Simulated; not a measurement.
# Single-point calculation of ZrS2

The run: single-point calculation of ZrS2 (R-3m, 3 atoms in the cell). Method and program: DFT, PBE, plane waves, PAW, Ueff = 30 eV on S f.

The structure was built on a prototype by a generator; it need not be a known phase.

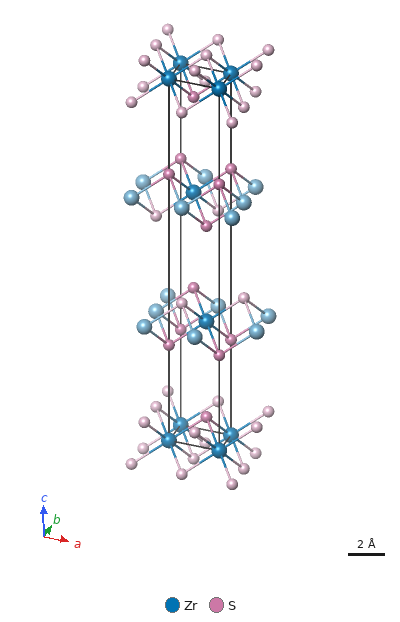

*The input geometry (ball-and-stick view of the cell 3 times as large as that of the calculation, set on its symmetry axes, seen slightly off an axis; neighbours outside the cell are drawn fainter). An atom can appear more than once, as a periodic image.*

Near neighbours in the periodic cell (some may lie outside the picture): Zr has 6 S at 2.57 Å; S has 3 Zr at 2.57 Å.

**Input**
```yaml
crystal:
  lattice:
    - [1.84309746932, 1.064112820072, 6.942957576097]
    - [-1.84309746932, 1.064112820072, 6.942957576097]
    - [0.0, -2.128225640093, 6.942957576105]
  atoms:
    - { symbol: Zr, position: [0.0, 0.0, 0.0] }
    - { symbol: S, position: [0.2638440722, 0.2638440722, 0.2638440722] }
    - { symbol: S, position: [0.7361559278, 0.7361559278, 0.7361559278] }
basis:
  ecutwfc: 420
  ecutrho_ratio: 4
kpoints:
  mp_grid: { grid: [10, 10, 10] }
hamiltonian:
  xc: pbe
  hubbard: { sites: [{ species: S, l: f, u_eff: 30.0 }] }
scf:
  occupations: { method: gaussian, width: 0.05 }
  max_iter: 50
output:
  forces: true
  stress: true
```

Machine: 2 threads of Arm Neoverse V2, 24 GiB of memory available, shared host.

Command:
```bash
dft run input.yaml --threads 2 --pin off --max-ram 2662MiB --backend cpu --events-out ev --progress --plain --runs-dir out
```

**The program's output**
```
Error: inconsistent input (hamiltonian.hubbard.sites[].l, hamiltonian.hubbard.sites[].shell): the file of S doesn't list 4f, and it can't be added: PBE doesn't bind the shell 4f of the free atom, whose level lies at +1.13 eV. Type an atom or ion with it (hamiltonian.pseudopotentials.projection_atoms), take another file or name another shell
```

**Outcome**

- outcome: refused by the program
- space group (tolerance 0.01 Å): R-3m (166)

The input was spoiled on purpose: a U on a shell that isn't there (`hamiltonian.hubbard`). The program refused the input: “inconsistent input (hamiltonian.hubbard.sites[].l, hamiltonian.hubbard.sites[].shell): the file of S doesn't list 4f, and it can't be added: PBE doesn't bind the shell 4f of the free atom, whose level lies at +1.13 eV …”

Cost: the run behind this (3 atoms in its input) lasted 0.07 s of wall time on 2 threads of Arm Neoverse V2. The machine was shared with other jobs. The program was a development build.
